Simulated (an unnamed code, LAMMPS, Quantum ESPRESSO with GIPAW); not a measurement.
# Ge12Ba6O30: predicting 17O and 137Ba parameters site by site

The model is a germanate glass of 48 atoms, Ge12Ba6O30, relaxed by DFT.

```xyz
48
Lattice="8.9984 0.2195 -0.1653 0.2195 9.7314 0.1301 -0.1653 0.1301 9.2350" Properties=species:S:1:pos:R:3 pbc="T T T"
Ge    5.0977    7.3554    6.9079
Ge    3.4513    5.5629    1.2463
Ge    5.0796    8.1198    0.8026
Ge    0.2675    6.1432    8.9918
Ge    8.2267    0.4952    2.7836
Ge    2.2092    6.3417    6.2297
Ge    2.7966    0.9895    9.0800
Ge   -0.0312    9.5760    9.1745
Ge    3.5556    4.1256    4.2648
Ge    6.9023    4.6301    4.0715
Ge    7.9214    7.1305    2.2894
Ge    7.0177    4.5898    7.2229
Ba    8.1555    8.2676    5.6551
Ba    5.3718    1.4009    6.0107
Ba    0.7285    3.1948    1.7107
Ba    5.6185    2.6587    0.9924
Ba    1.0340    2.1952    6.0109
Ba    2.9977    9.1539    3.4831
O     7.5720    6.2879    3.8532
O     1.9522    7.5928    5.0804
O     3.4943    2.3913    4.4029
O     5.0241    5.0961    0.8047
O     0.6979    1.0770    3.5357
O     2.3738    4.6637    5.5388
O     6.9177    0.6041    3.9065
O     0.7347    6.4571    7.2250
O     7.6883    4.0316    5.6007
O     4.3250    0.0954    0.8656
O     2.9188    2.3856    0.6636
O     5.4969    8.2670    8.3974
O     5.9996    3.3054    7.7400
O     8.5310    8.0534    9.0180
O     6.3896    7.9460    1.9552
O     5.1648    4.8476    4.5320
O     2.0287    5.2953    0.2155
O     3.6283    6.4732    7.2978
O     2.8093    4.7705    2.7671
O     8.9729    8.4595    2.8676
O     7.2935    3.5577    2.7943
O     3.0042    1.0353    7.3577
O     8.3958    4.7770    8.3562
O     8.0017    0.8697    0.9713
O     3.6084    7.3577    1.5101
O     1.5846   -0.1640    0.4380
O     5.2688    8.5135    5.6415
O     8.4586    0.7260    7.2968
O     6.5345    6.2642    6.8103
O     8.7696    5.9290    1.3564
```

Atoms are numbered through the whole cell, in this order.

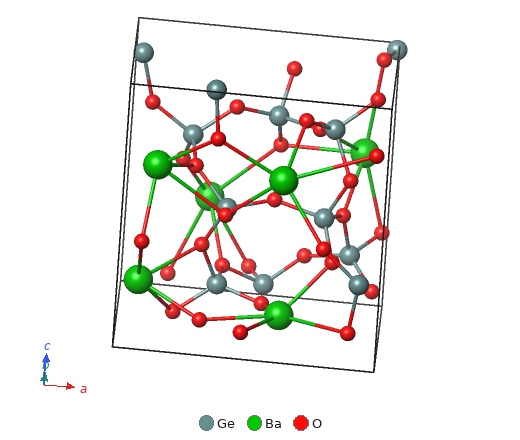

The relaxed model (germanium teal, barium green, oxygen red). Some periodic images of atoms are drawn too.

```
atom       surroundings    further  mean bond (Å)  bridge angle (°)
Ba13              Ba[9]          -          2.891                 -
Ba14              Ba[5]          -          2.695                 -
Ba15              Ba[8]          -          2.823                 -
Ba16              Ba[6]          -          2.720                 -
Ba17              Ba[6]          -          2.795                 -
Ba18              Ba[8]          -          2.958                 -
 O19   bridging Ge-O-Ge  near 1 Ba          1.806               127
 O20  non-bridging Ge-O  near 2 Ba          1.718                 -
 O21  non-bridging Ge-O  near 3 Ba          1.741                 -
 O22  non-bridging Ge-O  near 1 Ba          1.699                 -
 O23  non-bridging Ge-O  near 3 Ba          1.774                 -
 O24   bridging Ge-O-Ge  near 1 Ba          1.821               127
 O25  non-bridging Ge-O  near 2 Ba          1.728                 -
 O26   bridging Ge-O-Ge  near 1 Ba          1.818               137
 O27   bridging Ge-O-Ge  near 1 Ba          1.831               119
 O28   bridging Ge-O-Ge  near 2 Ba          1.833               123
 O29  non-bridging Ge-O  near 2 Ba          1.732                 -
 O30   bridging Ge-O-Ge          -          1.766               135
 O31  non-bridging Ge-O  near 2 Ba          1.719                 -
 O32   bridging Ge-O-Ge  near 1 Ba          1.825               142
 O33   bridging Ge-O-Ge          -          1.760               145
 O34   bridging Ge-O-Ge          -          1.797               141
 O35   bridging Ge-O-Ge  near 1 Ba          1.793               143
 O36   bridging Ge-O-Ge          -          1.769               125
 O37   bridging Ge-O-Ge  near 1 Ba          1.812               135
 O38   bridging Ge-O-Ge  near 2 Ba          1.818               123
 O39  non-bridging Ge-O  near 2 Ba          1.713                 -
 O40  non-bridging Ge-O  near 2 Ba          1.735                 -
 O41   bridging Ge-O-Ge  near 1 Ba          1.831               127
 O42   bridging Ge-O-Ge  near 2 Ba          1.863               122
 O43   bridging Ge-O-Ge  near 1 Ba          1.811               116
 O44   bridging Ge-O-Ge  near 1 Ba          1.802               129
 O45  non-bridging Ge-O  near 3 Ba          1.725                 -
 O46  non-bridging Ge-O  near 2 Ba          1.739                 -
 O47   bridging Ge-O-Ge  near 1 Ba          1.799               140
 O48   bridging Ge-O-Ge  near 1 Ba          1.825               124
```

Estimate the calculated NMR parameters of the sites listed (PBE; shieldings by GIPAW, field gradients by a separate PAW run).

σ_iso holds no macroscopic shape term. C_Q is for 17O and 137Ba.

```
atom  σ_iso (ppm)  span (ppm)  C_Q (MHz)   η_Q
Ba13         5015         153      -54.9  0.61
Ba14         5107         314      -62.1  0.91
Ba15         5031         491      113.7  0.53
Ba16         5030         285       63.2  0.17
Ba17         5122         240       55.7  0.30
Ba18         5248         410       62.7  0.54
 O19        126.7           -      -7.28  0.72
 O20         49.9           -      -6.64  0.10
 O21         59.3           -      -6.93  0.07
 O22         31.3           -      -7.34  0.13
 O23        -15.3           -      -6.05  0.21
 O24        125.2           -      -7.07  0.85
 O25         27.5           -      -7.42  0.32
 O26         77.6           -      -7.76  0.46
 O27        110.2           -      -6.36  0.88
 O28         89.1           -      -6.11  0.76
 O29          1.5           -      -6.25  0.20
 O30        138.8           -      -7.72  0.71
 O31         41.5           -      -7.39  0.07
 O32         85.0           -      -8.72  0.34
 O33        153.7           -      -8.81  0.44
 O34        142.6           -      -8.63  0.34
 O35        112.6           -      -8.53  0.48
 O36        139.4           -      -7.22  0.78
 O37        125.7           -      -7.57  0.49
 O38        105.4           -      -6.84  0.53
 O39         53.6           -      -7.44  0.18
 O40         28.1           -      -6.89  0.24
 O41         99.0           -      -7.08  0.89
 O42        108.7           -      -7.43  0.61
 O43         80.2           -      -6.69  0.90
 O44        108.3           -      -7.03  0.69
 O45         59.6           -      -7.00  0.26
 O46         60.5           -      -7.00  0.10
 O47        123.4           -      -7.91  0.58
 O48         50.1           -      -7.42  0.62
```

Non-bridging oxygens have smaller couplings than bridging ones (mean P_Q 7.0 against 8.0 MHz). The 137Ba classes overlap, and bond length explains only part of their spread (correlation with the shift (read from the shieldings) -0.44 over 6 atoms). The shares of structural units belong to this one small cell, cooled at 20 K/ps, and are not those of a real glass; strain and the lack of motion tend to raise C_Q of tetrahedral and modifier sites. In tests on four oxide crystals this set-up gave field gradients 4 to 9 % above those of a second PAW code at oxygen, and 6 % below at Al in corundum. Spin-orbit coupling is missing, which matters for the heavy atoms and their light neighbours. Semilocal functionals place the empty d states of Ba too low, which deshields neighbouring O and F too much. The response used a single k-point, (¼, ¼, ¼). In tests on three oxide cells of about 25 atoms that left errors of 1 to 3.5 ppm on Si and Al, under 1 ppm on B, Li and H and 5 to 12 ppm on O (r.m.s., against a shifted 2×2×2 mesh); other nuclei were not tested. Spans missed by up to 10 ppm on Si and Al and by tens of ppm on O, so none are given for anions.

Wall times in the study that this comes from, which may hold more runs than are used here (PBE, BaGe2O5, 48 atoms), on shared hosts:

| program | run | k-mesh | cutoff | hardware | wall time |
| --- | --- | --- | --- | --- | --- |
| unnamed code | SCF and fields at the nuclei | 2×2×2 | 420 eV | 4 threads of Arm Neoverse V1 | 76 s |

Each time is that of one step. Some steps read the files of earlier runs, which need not all be listed here.

[Logs are printed without paths, hosts, clocks, repeated set-up lines and the standing remarks that a program may print on its own settings, such as how far it seeks lower states.]

[Hosts, paths, dates, database ids (printed as entryN), source tags and the programs' standing remarks are cut or masked in the printed files.]

[Where a shifted k mesh is named, it is that of the shielding runs; field gradients and relaxations by the unnamed code can have run on the unshifted mesh.]

[This study's Quantum ESPRESSO runs used a patched development version (8.0dev).]
